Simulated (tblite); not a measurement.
Geometry relaxation of C8H11F

System: C8H11F.
Method: GFN2-xTB geometry optimisation, gas phase (tblite 0.8.0).

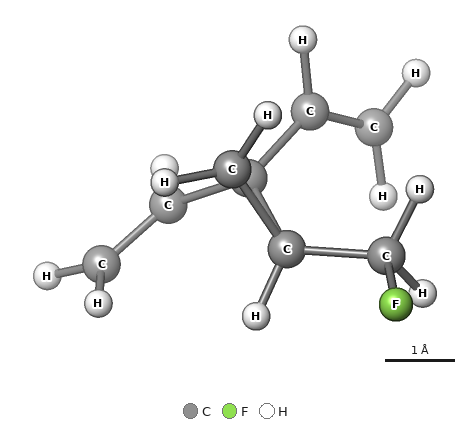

The input geometry (ball-and-stick view, seen at a tilt).

Input:
```
{"job": {"xc": "GFN2-xTB", "basis": "xTB", "kind": "relax"}, "charge": 0, "multiplicity": 1}
C      0.521000     2.397700    -1.195900
C      0.980600     1.439400    -0.402600
C      0.253300     0.351400     0.307800
C      1.105100    -0.556700     1.069900
C      1.852900    -1.561600     0.589200
C     -1.105300     0.699400     0.920000
C     -1.046800    -0.171000    -0.305300
C     -1.453100    -1.598000    -0.212100
F     -2.787400    -1.676600    -0.484200
H     -0.547100     2.491600    -1.422400
H      1.181500     3.127300    -1.639100
H      2.060500     1.441700    -0.226900
H      1.134200    -0.392700     2.164200
H      2.469000    -2.177100     1.230700
H      1.874700    -1.760600    -0.481100
H     -1.498600     1.704700     0.821600
H     -1.376900     0.248700     1.871200
H     -1.391200     0.244900    -1.238200
H     -0.937500    -2.200900    -0.959800
H     -1.294000    -2.040900     0.778300
```

The first line tells a small driver script what to run in tblite; the rest is the geometry in Å.

Run on 1 CPU thread, shared host.

Run as:
```bash
OMP_NUM_THREADS=1 python <driver script> task.json out
```

Log:
```
step      E/eV     max force
  0    -745.03263    2.111
  1    -745.09655    1.170
  2    -745.11343    0.460
  3    -745.12136    0.287
  4    -745.13012    0.215
  5    -745.13635    0.210
  6    -745.14024    0.137
  7    -745.14304    0.143
  8    -745.14527    0.123
  9    -745.14742    0.108
 10    -745.14956    0.088
 11    -745.15116    0.078
 12    -745.15256    0.078
 13    -745.15373    0.067
 14    -745.15492    0.078
 15    -745.15614    0.093
 16    -745.15730    0.093
 17    -745.15826    0.095
 18    -745.15905    0.088
 19    -745.15973    0.061
 20    -745.16032    0.072
 21    -745.16082    0.071
 22    -745.16131    0.057
 23    -745.16188    0.068
 24    -745.16248    0.078
 25    -745.16299    0.054
 26    -745.16340    0.045
 27    -745.16379    0.043
 28    -745.16417    0.059
 29    -745.16454    0.057
 30    -745.16484    0.038
 31    -745.16484    0.038
 32    -745.16497    0.032
 33    -745.16527    0.043
 34    -745.16535    0.035
 35    -745.16551    0.051
 36    -745.16586    0.043
 37    -745.16600    0.033
 38    -745.16629    0.038
 39    -745.16652    0.044
 40    -745.16679    0.040
 41    -745.16703    0.043
 42    -745.16730    0.042
 43    -745.16757    0.044
 44    -745.16784    0.044
 45    -745.16814    0.064
 46    -745.16849    0.078
 47    -745.16889    0.064
 48    -745.16931    0.054
 49    -745.16974    0.048
 50    -745.17030    0.069
 51    -745.17102    0.076
 52    -745.17176    0.064
 53    -745.17242    0.062
 54    -745.17308    0.066
 55    -745.17390    0.072
 56    -745.17476    0.085
 57    -745.17541    0.071
 58    -745.17577    0.063
 59    -745.17626    0.078
 60    -745.17680    0.063
 61    -745.17856    0.076
 62    -745.17910    0.064
 63    -745.18009    0.064
 64    -745.18066    0.052
 65    -745.18109    0.045
 66    -745.18133    0.051
 67    -745.18157    0.039
 68    -745.18191    0.037
 69    -745.18226    0.056
 70    -745.18269    0.064
 71    -745.18306    0.052
 72    -745.18343    0.045
 73    -745.18381    0.047
 74    -745.18421    0.048
 75    -745.18459    0.054
 76    -745.18494    0.051
 77    -745.18529    0.050
 78    -745.18567    0.058
 79    -745.18611    0.068
 80    -745.18660    0.066
 81    -745.18710    0.056
 82    -745.18756    0.057
 83    -745.18799    0.055
 84    -745.18845    0.058
 85    -745.18890    0.046
 86    -745.18918    0.043
 87    -745.18946    0.057
 88    -745.18969    0.038
 89    -745.19003    0.030
 90    -745.19024    0.034
 91    -745.19058    0.037
 92    -745.19086    0.036
 93    -745.19123    0.035
 94    -745.19158    0.032
 95    -745.19182    0.026
 96    -745.19198    0.025
 97    -745.19211    0.026
 98    -745.19223    0.025
 99    -745.19232    0.025
100    -745.19241    0.022
101    -745.19253    0.022
102    -745.19266    0.033
103    -745.19274    0.022
104    -745.19281    0.020
105    -745.19285    0.017
106    -745.19294    0.018
107    -745.19301    0.019
108    -745.19311    0.022
109    -745.19320    0.024
110    -745.19331    0.025
111    -745.19346    0.025
112    -745.19365    0.029
113    -745.19381    0.025
114    -745.19392    0.024
115    -745.19401    0.026
116    -745.19409    0.022
117    -745.19417    0.020
118    -745.19423    0.019
119    -745.19427    0.018
120    -745.19432    0.016
121    -745.19438    0.017
122    -745.19444    0.018
123    -745.19448    0.016
124    -745.19452    0.013
125    -745.19456    0.013
126    -745.19459    0.010
127    -745.19463    0.016
128    -745.19466    0.013
129    -745.19470    0.012
130    -745.19474    0.013
131    -745.19477    0.010
132    -745.19480    0.009
133    -745.19481    0.008
134    -745.19483    0.008
135    -745.19485    0.010
136    -745.19487    0.011
137    -745.19489    0.011
138    -745.19491    0.009
139    -745.19493    0.011
140    -745.19495    0.013
141    -745.19497    0.010
142    -745.19498    0.008
143    -745.19499    0.006
144    -745.19499    0.005
145    -745.19500    0.004
146    -745.19500    0.004
```

Trajectory as extended XYZ (Å, eV, eV/Å), 5 of the 12 frames kept, from step=0 to step=146:
```
20
Properties=species:S:1:pos:R:3:forces:R:3 step=0 energy=-745.03263
C     0.5210    2.3977   -1.1959   -0.7720  -0.2470   0.1090
C     0.9806    1.4394   -0.4026    0.6770   0.1320  -0.0950
C     0.2533    0.3514    0.3078   -1.1880   0.8540  -0.5120
C     1.1051   -0.5567    1.0699    1.1850  -1.4610   0.9570
C     1.8529   -1.5616    0.5892   -0.6310   0.9090  -0.1020
C    -1.1053    0.6994    0.9200    0.1090  -0.0130  -0.2020
C    -1.0468   -0.1710   -0.3053    0.2880   0.5760   0.5890
C    -1.4531   -1.5980   -0.2121    0.3430  -0.3960   0.2250
F    -2.7874   -1.6766   -0.4842   -0.4920  -0.2100  -0.0650
H    -0.5471    2.4916   -1.4224    0.5600   0.0200   0.0330
H     1.1815    3.1273   -1.6391   -0.1450  -0.1140   0.0750
H     2.0605    1.4417   -0.2269   -0.2770  -0.1840   0.0520
H     1.1342   -0.3927    2.1642   -0.0840  -0.0030  -0.6230
H     2.4690   -2.1771    1.2307   -0.1480   0.1410  -0.1780
H     1.8747   -1.7606   -0.4811    0.0470  -0.0400   0.3710
H    -1.4986    1.7047    0.8216    0.2050  -0.0780  -0.0730
H    -1.3769    0.2487    1.8712    0.1470  -0.0570  -0.2330
H    -1.3912    0.2449   -1.2382    0.1350   0.2870  -0.1580
H    -0.9375   -2.2009   -0.9598    0.0500  -0.2030  -0.1740
H    -1.2940   -2.0409    0.7783   -0.0090   0.0890   0.0050
20
Properties=species:S:1:pos:R:3:forces:R:3 step=39 energy=-745.16652
C     0.5082    2.3552   -1.1629    0.0120  -0.0080  -0.0090
C     1.0083    1.4015   -0.3944    0.0010  -0.0050   0.0100
C     0.2262    0.3737    0.3374    0.0060  -0.0160  -0.0210
C     1.0658   -0.5831    1.1170   -0.0340   0.0270   0.0030
C     1.8229   -1.5095    0.5577    0.0210  -0.0150  -0.0220
C    -1.1246    0.7444    0.8973    0.0190  -0.0050   0.0110
C    -1.0508   -0.1421   -0.3049    0.0020  -0.0030   0.0050
C    -1.4144   -1.5972   -0.1977    0.0000  -0.0010   0.0010
F    -2.7616   -1.7675   -0.4359    0.0010   0.0000   0.0110
H    -0.5485    2.4682   -1.3412    0.0260   0.0140   0.0090
H     1.1494    3.0667   -1.6531   -0.0150   0.0070  -0.0060
H     2.0789    1.3339   -0.2509   -0.0100  -0.0050  -0.0060
H     1.0492   -0.4587    2.1936   -0.0040  -0.0290  -0.0280
H     2.4415   -2.1754    1.1360   -0.0200   0.0300   0.0030
H     1.8527   -1.6387   -0.5125    0.0140   0.0110   0.0130
H    -1.4698    1.7597    0.7766   -0.0030  -0.0120  -0.0020
H    -1.4081    0.2899    1.8354   -0.0260   0.0130   0.0070
H    -1.3217    0.2849   -1.2632    0.0100   0.0110   0.0160
H    -0.8930   -2.1987   -0.9509    0.0050  -0.0100   0.0080
H    -1.2160   -1.9965    0.8014   -0.0060  -0.0040   0.0000
20
Properties=species:S:1:pos:R:3:forces:R:3 step=79 energy=-745.18611
C     0.5355    2.3307   -1.1574   -0.0060   0.0060  -0.0060
C     1.0159    1.3255   -0.4447   -0.0190  -0.0010   0.0030
C     0.2091    0.3488    0.3261    0.0140  -0.0290   0.0240
C     1.0017   -0.6548    1.0861    0.0490  -0.0450   0.0140
C     1.9642   -1.3815    0.5443   -0.0010   0.0060  -0.0140
C    -1.1250    0.7678    0.8950    0.0330   0.0060   0.0110
C    -1.0956   -0.1448   -0.2852   -0.0020   0.0120  -0.0140
C    -1.4775   -1.5917   -0.1451   -0.0140  -0.0040  -0.0140
F    -2.8160   -1.7549   -0.4277   -0.0190  -0.0150   0.0050
H    -0.5196    2.5280   -1.2473    0.0030   0.0060  -0.0190
H     1.1867    3.0058   -1.6834    0.0100   0.0080  -0.0110
H     2.0853    1.1725   -0.3828   -0.0240   0.0160   0.0070
H     0.7504   -0.7765    2.1329    0.0060   0.0080  -0.0290
H     2.5308   -2.0986    1.1130   -0.0110   0.0100   0.0090
H     2.2232   -1.2876   -0.4988    0.0070   0.0020   0.0370
H    -1.4482    1.7862    0.7466    0.0120   0.0070   0.0380
H    -1.4096    0.3473    1.8487   -0.0160   0.0210  -0.0020
H    -1.3615    0.2706   -1.2486   -0.0270   0.0130  -0.0290
H    -0.9335   -2.2201   -0.8593    0.0100  -0.0210   0.0060
H    -1.3214   -1.9619    0.8727   -0.0070  -0.0040  -0.0130
20
Properties=species:S:1:pos:R:3:forces:R:3 step=106 energy=-745.19294
C     0.5214    2.2878   -1.1944    0.0020   0.0020  -0.0060
C     1.0080    1.2990   -0.4628   -0.0010   0.0070   0.0040
C     0.2127    0.3149    0.3101    0.0050  -0.0060   0.0030
C     1.0014   -0.7057    1.0478    0.0090  -0.0110   0.0040
C     2.0683   -1.3231    0.5695   -0.0010   0.0040  -0.0060
C    -1.0936    0.7631    0.9261    0.0030   0.0010   0.0020
C    -1.1265   -0.1312   -0.2672    0.0010   0.0020   0.0060
C    -1.5489   -1.5704   -0.1467    0.0020  -0.0030   0.0050
F    -2.8780   -1.7015   -0.4849    0.0000   0.0020   0.0020
H    -0.5346    2.4658   -1.3115    0.0030  -0.0040  -0.0110
H     1.1715    2.9707   -1.7124    0.0030   0.0030  -0.0030
H     2.0789    1.1778   -0.3758   -0.0060   0.0100   0.0020
H     0.6518   -0.9396    2.0454   -0.0060  -0.0030  -0.0010
H     2.6113   -2.0467    1.1533   -0.0140   0.0010  -0.0110
H     2.4446   -1.1332   -0.4221   -0.0020   0.0030   0.0050
H    -1.3828    1.7955    0.8061    0.0010   0.0040   0.0050
H    -1.3638    0.3409    1.8832   -0.0090  -0.0010   0.0000
H    -1.4103    0.3071   -1.2164    0.0080  -0.0070   0.0000
H    -0.9901   -2.2132   -0.8370    0.0020   0.0020  -0.0070
H    -1.4465   -1.9473    0.8749    0.0010  -0.0040   0.0080
20
Properties=species:S:1:pos:R:3:forces:R:3 step=146 energy=-745.19500
C     0.5309    2.2558   -1.2288    0.0000   0.0000   0.0000
C     1.0086    1.3121   -0.4342    0.0000   0.0010  -0.0010
C     0.2112    0.3151    0.3202    0.0010   0.0010  -0.0030
C     0.9965   -0.7222    1.0365   -0.0020   0.0040   0.0000
C     2.0767   -1.3100    0.5511   -0.0010   0.0000   0.0020
C    -1.0916    0.7647    0.9454    0.0040   0.0010   0.0010
C    -1.1316   -0.1220   -0.2532    0.0000   0.0000   0.0010
C    -1.5570   -1.5611   -0.1388   -0.0010   0.0000   0.0000
F    -2.8875   -1.6861   -0.4743   -0.0010  -0.0010   0.0000
H    -0.5205    2.3804   -1.4270    0.0000  -0.0010   0.0010
H     1.1852    2.9539   -1.7211    0.0000  -0.0010   0.0010
H     2.0754    1.2470   -0.2695    0.0000   0.0000   0.0000
H     0.6282   -1.0009    2.0156    0.0010  -0.0020   0.0010
H     2.6136   -2.0559    1.1111    0.0010  -0.0010  -0.0010
H     2.4681   -1.0721   -0.4240    0.0000   0.0000   0.0000
H    -1.3728    1.8002    0.8305   -0.0020  -0.0020   0.0000
H    -1.3633    0.3391    1.9005   -0.0010   0.0000  -0.0020
H    -1.4196    0.3186   -1.1998    0.0000   0.0000   0.0010
H    -1.0018   -2.2005   -0.8353    0.0000   0.0000   0.0000
H    -1.4539   -1.9453    0.8802    0.0000   0.0000  -0.0010
```

Key numbers:

```tsv
quantity	value
outcome	converged
total energy	−745.1950 eV
wall time	1.1 s
peak memory	0.2 GiB
```

Hardware: one thread of AMD EPYC 7B13. The machine was shared with other jobs.
